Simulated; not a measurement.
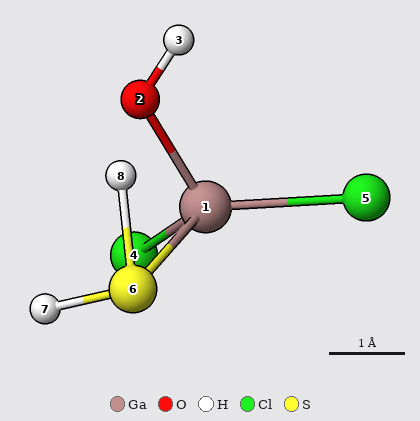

*The starting structure (ball-and-stick view, seen at a tilt; atoms are numbered from 1 in the order of the input). Sticks mark near contacts.*

Bond lengths as drawn: Cl–Ga 2.15 to 2.16 Å, Ga–O 1.90 Å, Ga–S 2.46 Å, H–O 0.97 Å and H–S 1.35 to 1.53 Å.

## GaH₃SCl₂O: molecular dynamics (part 1 of 3)

GaH₃SCl₂O, computed with RKS B3LYP-D4/def2-SVP.

It belongs to a series of runs on one base structure; here: dynamics from the highest image of the converged band. Figures and captions count atoms from 1; the log counts them from 0 in places.

### The input
```yaml
crystal:
  periodic: [false, false, false]
  atoms:
    - { symbol: Ga, position_ang: [0.095397, 0.318659, 0.079916] }
    - { symbol: O, position_ang: [-0.044983, -0.103478, 1.923293] }
    - { symbol: H, position_ang: [-0.828803, -0.585556, 2.228595] }
    - { symbol: Cl, position_ang: [1.918599, -0.350618, -0.85286] }
    - { symbol: Cl, position_ang: [-1.796806, 0.177991, -0.950693] }
    - { symbol: S, position_ang: [0.379642, 2.512849, 1.145765] }
    - { symbol: H, position_ang: [1.721618, 2.373769, 1.269758] }
    - { symbol: H, position_ang: [0.075438, 1.309584, 2.040826] }
basis:
  gaussian: { orbitals: def2-SVP }
hamiltonian:
  xc: b3lyp
  dispersion: d4
md:
  timestep: 0.5
  n_steps: 200
  ensemble: nve
  temperature: 300.0
  initial_velocities: maxwell_boltzmann
  seed: 8994
```

Command:
```bash
dft run input.yaml --threads 4 --pin off --max-ram 5120MiB --backend cpu --events-out ev --progress --plain --runs-dir out
```

### Log
```
Engine: dft, aarch64-unknown-linux-gnu
Functional definition: B3LYP
  parameter a0 = 0.2
  parameter ax = 0.72
  parameter ac = 0.81
  exchange = (1 - a0 - ax)*slater_x + ax*b88_x + a0*exact_x
  correlation = (1 - ac)*vwn_rpa_c + ac*lyp_c
1143 factors; integrals over basis functions are off by at most 4.3e-4 eV
mean field evaluation 1: about -90336.1330 eV, gradient 5.6e1 eV
mean field evaluation 2: about -90318.7073 eV, gradient 1.1e2 eV
mean field evaluation 4: about -90341.5266 eV, gradient 6.0e0 eV
mean field evaluation 8: about -90341.5937 eV, gradient 2.0e-1 eV
mean field evaluation 16: about -90341.5937 eV, gradient 4.2e-5 eV
mean field -90341.59373977 eV, -3319.9923342050 hartree, gradient 4.2e-5 eV, S^2 0.000000; 0 other end points of the search recorded, 0 dependent functions left out
the calculation of the forces begins
reference -90341.59398984 eV, -3319.9923433950 hartree; 46, 46 occupied and 69, 69 virtual orbitals, 1143 factors
md step     0: t =     0.00 fs  T =   300.0 K  F+E_penalty+E_count = -90342.03423655 eV  E_kin = 0.232668 eV  conserved = -90341.80156855 eV  (26 SCF iters)
these checks for a lower state are left out or cut short: starts, cluster_reference, orbital_swaps, neighbouring_geometries, increment
1143 factors; integrals over basis functions are off by at most 4.4e-4 eV
mean field -90341.59311006 eV, -3319.9923110635 hartree, gradient 7.7e-5 eV, S^2 0.000000; 0 other end points of the search recorded, 0 dependent functions left out
the calculation of the forces begins
reference -90341.59336006 eV, -3319.9923202508 hartree; 46, 46 occupied and 69, 69 virtual orbitals, 1143 factors
md step     1: t =     0.50 fs  T =   299.1 K  F+E_penalty+E_count = -90342.03354815 eV  E_kin = 0.231984 eV  conserved = -90341.80156462 eV  (26 SCF iters, 3 dispersion substeps)
[... from here on the SCF iterations and repeated set-up lines of each step are left out, up to the last step ...]
md step     2: t =     1.00 fs  T =   296.7 K  F+E_penalty+E_count = -90342.03164138 eV  E_kin = 0.230090 eV  conserved = -90341.80155162 eV  (26 SCF iters, 3 dispersion substeps)
md step     3: t =     1.50 fs  T =   292.9 K  F+E_penalty+E_count = -90342.02872912 eV  E_kin = 0.227197 eV  conserved = -90341.80153199 eV  (26 SCF iters, 3 dispersion substeps)
md step     4: t =     2.00 fs  T =   288.3 K  F+E_penalty+E_count = -90342.02512866 eV  E_kin = 0.223619 eV  conserved = -90341.80150983 eV  (26 SCF iters, 3 dispersion substeps)
md step     5: t =     2.50 fs  T =   283.3 K  F+E_penalty+E_count = -90342.02120361 eV  E_kin = 0.219716 eV  conserved = -90341.80148768 eV  (26 SCF iters, 3 dispersion substeps)
md step     6: t =     3.00 fs  T =   278.3 K  F+E_penalty+E_count = -90342.01731237 eV  E_kin = 0.215844 eV  conserved = -90341.80146844 eV  (26 SCF iters, 3 dispersion substeps)
md step     7: t =     3.50 fs  T =   273.8 K  F+E_penalty+E_count = -90342.01376633 eV  E_kin = 0.212313 eV  conserved = -90341.80145347 eV  (26 SCF iters, 3 dispersion substeps)
md step     8: t =     4.00 fs  T =   270.0 K  F+E_penalty+E_count = -90342.01080827 eV  E_kin = 0.209365 eV  conserved = -90341.80144317 eV  (25 SCF iters, 3 dispersion substeps)
md step     9: t =     4.50 fs  T =   267.1 K  F+E_penalty+E_count = -90342.00860583 eV  E_kin = 0.207168 eV  conserved = -90341.80143749 eV  (26 SCF iters, 3 dispersion substeps)
md step    10: t =     5.00 fs  T =   265.4 K  F+E_penalty+E_count = -90342.00725331 eV  E_kin = 0.205817 eV  conserved = -90341.80143592 eV  (26 SCF iters, 3 dispersion substeps)
md step    11: t =     5.50 fs  T =   264.8 K  F+E_penalty+E_count = -90342.00677758 eV  E_kin = 0.205339 eV  conserved = -90341.80143811 eV  (25 SCF iters, 3 dispersion substeps)
md step    12: t =     6.00 fs  T =   265.2 K  F+E_penalty+E_count = -90342.00714424 eV  E_kin = 0.205700 eV  conserved = -90341.80144394 eV  (26 SCF iters, 3 dispersion substeps)
md step    13: t =     6.50 fs  T =   266.7 K  F+E_penalty+E_count = -90342.00826408 eV  E_kin = 0.206811 eV  conserved = -90341.80145285 eV  (26 SCF iters, 3 dispersion substeps)
md step    14: t =     7.00 fs  T =   268.9 K  F+E_penalty+E_count = -90342.01000235 eV  E_kin = 0.208538 eV  conserved = -90341.80146464 eV  (26 SCF iters, 3 dispersion substeps)
md step    15: t =     7.50 fs  T =   271.7 K  F+E_penalty+E_count = -90342.01218686 eV  E_kin = 0.210708 eV  conserved = -90341.80147852 eV  (26 SCF iters, 3 dispersion substeps)
md step    16: t =     8.00 fs  T =   274.8 K  F+E_penalty+E_count = -90342.01461602 eV  E_kin = 0.213121 eV  conserved = -90341.80149484 eV  (26 SCF iters, 3 dispersion substeps)
md step    17: t =     8.50 fs  T =   277.9 K  F+E_penalty+E_count = -90342.01705857 eV  E_kin = 0.215544 eV  conserved = -90341.80151431 eV  (26 SCF iters, 3 dispersion substeps)
md step    18: t =     9.00 fs  T =   280.7 K  F+E_penalty+E_count = -90342.01924750 eV  E_kin = 0.217710 eV  conserved = -90341.80153767 eV  (26 SCF iters, 3 dispersion substeps)
md step    19: t =     9.50 fs  T =   282.8 K  F+E_penalty+E_count = -90342.02087246 eV  E_kin = 0.219308 eV  conserved = -90341.80156472 eV  (26 SCF iters, 3 dispersion substeps)
md step    20: t =    10.00 fs  T =   283.7 K  F+E_penalty+E_count = -90342.02158494 eV  E_kin = 0.219992 eV  conserved = -90341.80159334 eV  (27 SCF iters, 3 dispersion substeps)
md step    21: t =    10.50 fs  T =   282.9 K  F+E_penalty+E_count = -90342.02103244 eV  E_kin = 0.219414 eV  conserved = -90341.80161843 eV  (26 SCF iters, 3 dispersion substeps)
md step    22: t =    11.00 fs  T =   280.2 K  F+E_penalty+E_count = -90342.01893521 eV  E_kin = 0.217303 eV  conserved = -90341.80163231 eV  (26 SCF iters, 3 dispersion substeps)
md step    23: t =    11.50 fs  T =   275.4 K  F+E_penalty+E_count = -90342.01520105 eV  E_kin = 0.213575 eV  conserved = -90341.80162585 eV  (26 SCF iters, 3 dispersion substeps)
md step    24: t =    12.00 fs  T =   268.8 K  F+E_penalty+E_count = -90342.01005187 eV  E_kin = 0.208459 eV  conserved = -90341.80159304 eV  (26 SCF iters, 3 dispersion substeps)
md step    25: t =    12.50 fs  T =   261.2 K  F+E_penalty+E_count = -90342.00410509 eV  E_kin = 0.202570 eV  conserved = -90341.80153464 eV  (26 SCF iters, 3 dispersion substeps)
md step    26: t =    13.00 fs  T =   253.9 K  F+E_penalty+E_count = -90341.99835052 eV  E_kin = 0.196889 eV  conserved = -90341.80146104 eV  (25 SCF iters, 3 dispersion substeps)
md step    27: t =    13.50 fs  T =   248.3 K  F+E_penalty+E_count = -90341.99398322 eV  E_kin = 0.192592 eV  conserved = -90341.80139135 eV  (26 SCF iters, 3 dispersion substeps)
md step    28: t =    14.00 fs  T =   246.0 K  F+E_penalty+E_count = -90341.99210946 eV  E_kin = 0.190762 eV  conserved = -90341.80134781 eV  (26 SCF iters, 3 dispersion substeps)
md step    29: t =    14.50 fs  T =   247.6 K  F+E_penalty+E_count = -90341.99341076 eV  E_kin = 0.192063 eV  conserved = -90341.80134736 eV  (24 SCF iters, 3 dispersion substeps)
md step    30: t =    15.00 fs  T =   253.4 K  F+E_penalty+E_count = -90341.99789130 eV  E_kin = 0.196497 eV  conserved = -90341.80139433 eV  (26 SCF iters, 3 dispersion substeps)
md step    31: t =    15.50 fs  T =   262.2 K  F+E_penalty+E_count = -90342.00481612 eV  E_kin = 0.203338 eV  conserved = -90341.80147826 eV  (26 SCF iters, 3 dispersion substeps)
md step    32: t =    16.00 fs  T =   272.4 K  F+E_penalty+E_count = -90342.01287257 eV  E_kin = 0.211295 eV  conserved = -90341.80157780 eV  (26 SCF iters, 3 dispersion substeps)
md step    33: t =    16.50 fs  T =   282.2 K  F+E_penalty+E_count = -90342.02049634 eV  E_kin = 0.218828 eV  conserved = -90341.80166880 eV  (26 SCF iters, 3 dispersion substeps)
md step    34: t =    17.00 fs  T =   289.5 K  F+E_penalty+E_count = -90342.02624451 eV  E_kin = 0.224513 eV  conserved = -90341.80173183 eV  (26 SCF iters, 3 dispersion substeps)
md step    35: t =    17.50 fs  T =   293.1 K  F+E_penalty+E_count = -90342.02910065 eV  E_kin = 0.227344 eV  conserved = -90341.80175660 eV  (26 SCF iters, 3 dispersion substeps)
md step    36: t =    18.00 fs  T =   292.6 K  F+E_penalty+E_count = -90342.02864261 eV  E_kin = 0.226900 eV  conserved = -90341.80174231 eV  (26 SCF iters, 3 dispersion substeps)
md step    37: t =    18.50 fs  T =   288.0 K  F+E_penalty+E_count = -90342.02506351 eV  E_kin = 0.223368 eV  conserved = -90341.80169558 eV  (26 SCF iters, 3 dispersion substeps)
md step    38: t =    19.00 fs  T =   280.4 K  F+E_penalty+E_count = -90342.01907728 eV  E_kin = 0.217450 eV  conserved = -90341.80162684 eV  (26 SCF iters, 3 dispersion substeps)
md step    39: t =    19.50 fs  T =   271.0 K  F+E_penalty+E_count = -90342.01175845 eV  E_kin = 0.210211 eV  conserved = -90341.80154772 eV  (26 SCF iters, 3 dispersion substeps)
md step    40: t =    20.00 fs  T =   261.6 K  F+E_penalty+E_count = -90342.00435859 eV  E_kin = 0.202889 eV  conserved = -90341.80146925 eV  (25 SCF iters, 3 dispersion substeps)
md step    41: t =    20.50 fs  T =   253.7 K  F+E_penalty+E_count = -90341.99812765 eV  E_kin = 0.196726 eV  conserved = -90341.80140145 eV  (28 SCF iters, 3 dispersion substeps)
md step    42: t =    21.00 fs  T =   248.6 K  F+E_penalty+E_count = -90341.99415121 eV  E_kin = 0.192798 eV  conserved = -90341.80135323 eV  (26 SCF iters, 3 dispersion substeps)
md step    43: t =    21.50 fs  T =   247.4 K  F+E_penalty+E_count = -90341.99320611 eV  E_kin = 0.191874 eV  conserved = -90341.80133214 eV  (26 SCF iters, 3 dispersion substeps)
md step    44: t =    22.00 fs  T =   250.5 K  F+E_penalty+E_count = -90341.99563705 eV  E_kin = 0.194293 eV  conserved = -90341.80134409 eV  (26 SCF iters, 3 dispersion substeps)
md step    45: t =    22.50 fs  T =   257.7 K  F+E_penalty+E_count = -90342.00126354 eV  E_kin = 0.199871 eV  conserved = -90341.80139245 eV  (26 SCF iters, 3 dispersion substeps)
md step    46: t =    23.00 fs  T =   268.0 K  F+E_penalty+E_count = -90342.00933527 eV  E_kin = 0.207860 eV  conserved = -90341.80147528 eV  (26 SCF iters, 3 dispersion substeps)
md step    47: t =    23.50 fs  T =   279.8 K  F+E_penalty+E_count = -90342.01856752 eV  E_kin = 0.216983 eV  conserved = -90341.80158444 eV  (25 SCF iters, 3 dispersion substeps)
md step    48: t =    24.00 fs  T =   290.9 K  F+E_penalty+E_count = -90342.02728158 eV  E_kin = 0.225578 eV  conserved = -90341.80170400 eV  (25 SCF iters, 3 dispersion substeps)
md step    49: t =    24.50 fs  T =   299.0 K  F+E_penalty+E_count = -90342.03367004 eV  E_kin = 0.231861 eV  conserved = -90341.80180948 eV  (25 SCF iters, 3 dispersion substeps)
md step    50: t =    25.00 fs  T =   302.1 K  F+E_penalty+E_count = -90342.03618119 eV  E_kin = 0.234309 eV  conserved = -90341.80187185 eV  (25 SCF iters, 3 dispersion substeps)
md step    51: t =    25.50 fs  T =   299.3 K  F+E_penalty+E_count = -90342.03396601 eV  E_kin = 0.232101 eV  conserved = -90341.80186466 eV  (25 SCF iters, 3 dispersion substeps)
md step    52: t =    26.00 fs  T =   290.8 K  F+E_penalty+E_count = -90342.02727133 eV  E_kin = 0.225496 eV  conserved = -90341.80177553 eV  (25 SCF iters, 3 dispersion substeps)
md step    53: t =    26.50 fs  T =   278.5 K  F+E_penalty+E_count = -90342.01760562 eV  E_kin = 0.215989 eV  conserved = -90341.80161689 eV  (25 SCF iters, 3 dispersion substeps)
md step    54: t =    27.00 fs  T =   265.7 K  F+E_penalty+E_count = -90342.00751319 eV  E_kin = 0.206081 eV  conserved = -90341.80143174 eV  (25 SCF iters, 3 dispersion substeps)
md step    55: t =    27.50 fs  T =   256.1 K  F+E_penalty+E_count = -90341.99990075 eV  E_kin = 0.198618 eV  conserved = -90341.80128238 eV  (25 SCF iters, 3 dispersion substeps)
md step    56: t =    28.00 fs  T =   252.5 K  F+E_penalty+E_count = -90341.99708604 eV  E_kin = 0.195860 eV  conserved = -90341.80122565 eV  (25 SCF iters, 3 dispersion substeps)
md step    57: t =    28.50 fs  T =   256.1 K  F+E_penalty+E_count = -90341.99994251 eV  E_kin = 0.198657 eV  conserved = -90341.80128533 eV  (25 SCF iters, 3 dispersion substeps)
md step    58: t =    29.00 fs  T =   265.8 K  F+E_penalty+E_count = -90342.00754524 eV  E_kin = 0.206106 eV  conserved = -90341.80143954 eV  (26 SCF iters, 3 dispersion substeps)
md step    59: t =    29.50 fs  T =   278.3 K  F+E_penalty+E_count = -90342.01750135 eV  E_kin = 0.215869 eV  conserved = -90341.80163213 eV  (26 SCF iters, 3 dispersion substeps)
md step    60: t =    30.00 fs  T =   290.1 K  F+E_penalty+E_count = -90342.02680017 eV  E_kin = 0.225001 eV  conserved = -90341.80179957 eV  (26 SCF iters, 3 dispersion substeps)
md step    61: t =    30.50 fs  T =   297.7 K  F+E_penalty+E_count = -90342.03278483 eV  E_kin = 0.230888 eV  conserved = -90341.80189657 eV  (26 SCF iters, 3 dispersion substeps)
md step    62: t =    31.00 fs  T =   299.1 K  F+E_penalty+E_count = -90342.03386260 eV  E_kin = 0.231955 eV  conserved = -90341.80190780 eV  (26 SCF iters, 3 dispersion substeps)
md step    63: t =    31.50 fs  T =   293.9 K  F+E_penalty+E_count = -90342.02977152 eV  E_kin = 0.227928 eV  conserved = -90341.80184351 eV  (28 SCF iters, 3 dispersion substeps)
md step    64: t =    32.00 fs  T =   283.3 K  F+E_penalty+E_count = -90342.02144451 eV  E_kin = 0.219715 eV  conserved = -90341.80172935 eV  (26 SCF iters, 3 dispersion substeps)
md step    65: t =    32.50 fs  T =   269.5 K  F+E_penalty+E_count = -90342.01062600 eV  E_kin = 0.209031 eV  conserved = -90341.80159460 eV  (26 SCF iters, 3 dispersion substeps)
md step    66: t =    33.00 fs  T =   255.2 K  F+E_penalty+E_count = -90341.99941160 eV  E_kin = 0.197946 eV  conserved = -90341.80146602 eV  (26 SCF iters, 3 dispersion substeps)
md step    67: t =    33.50 fs  T =   243.0 K  F+E_penalty+E_count = -90341.98982239 eV  E_kin = 0.188459 eV  conserved = -90341.80136387 eV  (25 SCF iters, 3 dispersion substeps)
md step    68: t =    34.00 fs  T =   234.9 K  F+E_penalty+E_count = -90341.98347251 eV  E_kin = 0.182170 eV  conserved = -90341.80130205 eV  (25 SCF iters, 3 dispersion substeps)
md step    69: t =    34.50 fs  T =   232.2 K  F+E_penalty+E_count = -90341.98134043 eV  E_kin = 0.180053 eV  conserved = -90341.80128783 eV  (26 SCF iters, 3 dispersion substeps)
md step    70: t =    35.00 fs  T =   235.1 K  F+E_penalty+E_count = -90341.98364261 eV  E_kin = 0.182319 eV  conserved = -90341.80132361 eV  (26 SCF iters, 3 dispersion substeps)
md step    71: t =    35.50 fs  T =   242.9 K  F+E_penalty+E_count = -90341.98979814 eV  E_kin = 0.188392 eV  conserved = -90341.80140596 eV  (26 SCF iters, 3 dispersion substeps)
md step    72: t =    36.00 fs  T =   254.0 K  F+E_penalty+E_count = -90341.99848909 eV  E_kin = 0.196963 eV  conserved = -90341.80152584 eV  (26 SCF iters, 3 dispersion substeps)
md step    73: t =    36.50 fs  T =   265.8 K  F+E_penalty+E_count = -90342.00782302 eV  E_kin = 0.206157 eV  conserved = -90341.80166595 eV  (26 SCF iters, 3 dispersion substeps)
md step    74: t =    37.00 fs  T =   275.7 K  F+E_penalty+E_count = -90342.01561805 eV  E_kin = 0.213817 eV  conserved = -90341.80180127 eV  (26 SCF iters, 3 dispersion substeps)
md step    75: t =    37.50 fs  T =   281.0 K  F+E_penalty+E_count = -90342.01981120 eV  E_kin = 0.217911 eV  conserved = -90341.80189988 eV  (28 SCF iters, 3 dispersion substeps)
md step    76: t =    38.00 fs  T =   279.8 K  F+E_penalty+E_count = -90342.01896187 eV  E_kin = 0.217033 eV  conserved = -90341.80192892 eV  (28 SCF iters, 3 dispersion substeps)
md step    77: t =    38.50 fs  T =   271.9 K  F+E_penalty+E_count = -90342.01275267 eV  E_kin = 0.210887 eV  conserved = -90341.80186588 eV  (28 SCF iters, 3 dispersion substeps)
md step    78: t =    39.00 fs  T =   258.7 K  F+E_penalty+E_count = -90342.00231245 eV  E_kin = 0.200600 eV  conserved = -90341.80171221 eV  (28 SCF iters, 3 dispersion substeps)
md step    79: t =    39.50 fs  T =   243.2 K  F+E_penalty+E_count = -90341.99015275 eV  E_kin = 0.188648 eV  conserved = -90341.80150446 eV  (28 SCF iters, 3 dispersion substeps)
md step    80: t =    40.00 fs  T =   229.9 K  F+E_penalty+E_count = -90341.97957774 eV  E_kin = 0.178269 eV  conserved = -90341.80130896 eV  (28 SCF iters, 3 dispersion substeps)
md step    81: t =    40.50 fs  T =   222.4 K  F+E_penalty+E_count = -90341.97365499 eV  E_kin = 0.172457 eV  conserved = -90341.80119813 eV  (27 SCF iters, 3 dispersion substeps)
md step    82: t =    41.00 fs  T =   222.9 K  F+E_penalty+E_count = -90341.97411201 eV  E_kin = 0.172896 eV  conserved = -90341.80121649 eV  (28 SCF iters, 3 dispersion substeps)
md step    83: t =    41.50 fs  T =   231.2 K  F+E_penalty+E_count = -90341.98066445 eV  E_kin = 0.179307 eV  conserved = -90341.80135702 eV  (28 SCF iters, 3 dispersion substeps)
md step    84: t =    42.00 fs  T =   244.4 K  F+E_penalty+E_count = -90341.99112079 eV  E_kin = 0.189556 eV  conserved = -90341.80156498 eV  (27 SCF iters, 3 dispersion substeps)
md step    85: t =    42.50 fs  T =   258.4 K  F+E_penalty+E_count = -90342.00220916 eV  E_kin = 0.200443 eV  conserved = -90341.80176614 eV  (28 SCF iters, 3 dispersion substeps)
md step    86: t =    43.00 fs  T =   269.2 K  F+E_penalty+E_count = -90342.01071223 eV  E_kin = 0.208813 eV  conserved = -90341.80189970 eV  (28 SCF iters, 3 dispersion substeps)
md step    87: t =    43.50 fs  T =   274.0 K  F+E_penalty+E_count = -90342.01441728 eV  E_kin = 0.212480 eV  conserved = -90341.80193771 eV  (28 SCF iters, 3 dispersion substeps)
md step    88: t =    44.00 fs  T =   271.7 K  F+E_penalty+E_count = -90342.01258112 eV  E_kin = 0.210696 eV  conserved = -90341.80188545 eV  (28 SCF iters, 3 dispersion substeps)
md step    89: t =    44.50 fs  T =   263.2 K  F+E_penalty+E_count = -90342.00588707 eV  E_kin = 0.204118 eV  conserved = -90341.80176934 eV  (28 SCF iters, 3 dispersion substeps)
md step    90: t =    45.00 fs  T =   250.7 K  F+E_penalty+E_count = -90341.99605694 eV  E_kin = 0.194433 eV  conserved = -90341.80162376 eV  (28 SCF iters, 3 dispersion substeps)
md step    91: t =    45.50 fs  T =   237.0 K  F+E_penalty+E_count = -90341.98532164 eV  E_kin = 0.183841 eV  conserved = -90341.80148076 eV  (27 SCF iters, 3 dispersion substeps)
md step    92: t =    46.00 fs  T =   225.1 K  F+E_penalty+E_count = -90341.97590970 eV  E_kin = 0.174544 eV  conserved = -90341.80136548 eV  (28 SCF iters, 3 dispersion substeps)
md step    93: t =    46.50 fs  T =   217.1 K  F+E_penalty+E_count = -90341.96963852 eV  E_kin = 0.168344 eV  conserved = -90341.80129446 eV  (28 SCF iters, 3 dispersion substeps)
md step    94: t =    47.00 fs  T =   214.5 K  F+E_penalty+E_count = -90341.96763871 eV  E_kin = 0.166363 eV  conserved = -90341.80127604 eV  (28 SCF iters, 3 dispersion substeps)
md step    95: t =    47.50 fs  T =   217.8 K  F+E_penalty+E_count = -90341.97020950 eV  E_kin = 0.168898 eV  conserved = -90341.80131175 eV  (28 SCF iters, 3 dispersion substeps)
md step    96: t =    48.00 fs  T =   226.2 K  F+E_penalty+E_count = -90341.97679071 eV  E_kin = 0.175394 eV  conserved = -90341.80139648 eV  (28 SCF iters, 3 dispersion substeps)
md step    97: t =    48.50 fs  T =   237.9 K  F+E_penalty+E_count = -90341.98604439 eV  E_kin = 0.184525 eV  conserved = -90341.80151953 eV  (28 SCF iters, 3 dispersion substeps)
md step    98: t =    49.00 fs  T =   250.6 K  F+E_penalty+E_count = -90341.99604206 eV  E_kin = 0.194380 eV  conserved = -90341.80166252 eV  (28 SCF iters, 3 dispersion substeps)
md step    99: t =    49.50 fs  T =   261.5 K  F+E_penalty+E_count = -90342.00456981 eV  E_kin = 0.202771 eV  conserved = -90341.80179931 eV  (28 SCF iters, 3 dispersion substeps)
md step   100: t =    50.00 fs  T =   267.7 K  F+E_penalty+E_count = -90342.00955059 eV  E_kin = 0.207653 eV  conserved = -90341.80189769 eV  (28 SCF iters, 3 dispersion substeps)
md step   101: t =    50.50 fs  T =   267.7 K  F+E_penalty+E_count = -90342.00955308 eV  E_kin = 0.207628 eV  conserved = -90341.80192475 eV  (28 SCF iters, 3 dispersion substeps)
```

Time and hardware: the B3LYP-D4/def2-SVP dynamics run behind this (8 atoms in its input) took 7.1 min (wall time) on 4 threads of Arm Neoverse V1, with a peak memory of 0.32 GiB. The host was shared, and the program was a development build.
